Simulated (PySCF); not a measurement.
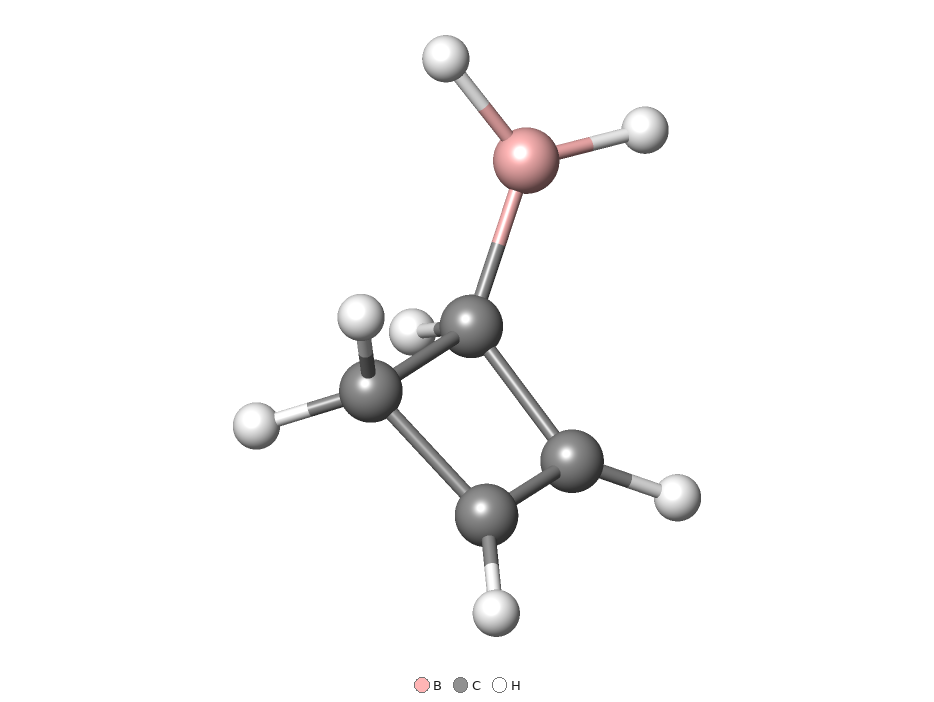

Figure drawn from computed geometries.

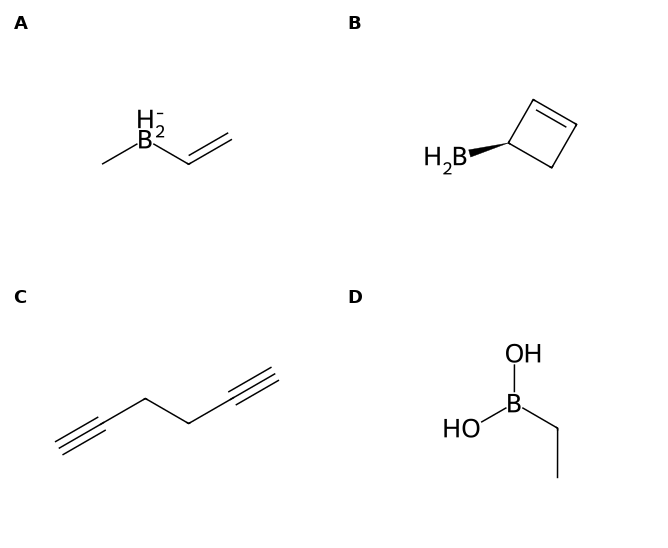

The first picture shows one of the molecules drawn in the second. Which?

Answer. B, `B[C@H]1C=CC1`.

Cost: 4 timed runs behind this (inputs of 12 atoms) took 13 to 36 s of wall time each, on one thread (processor not recorded).
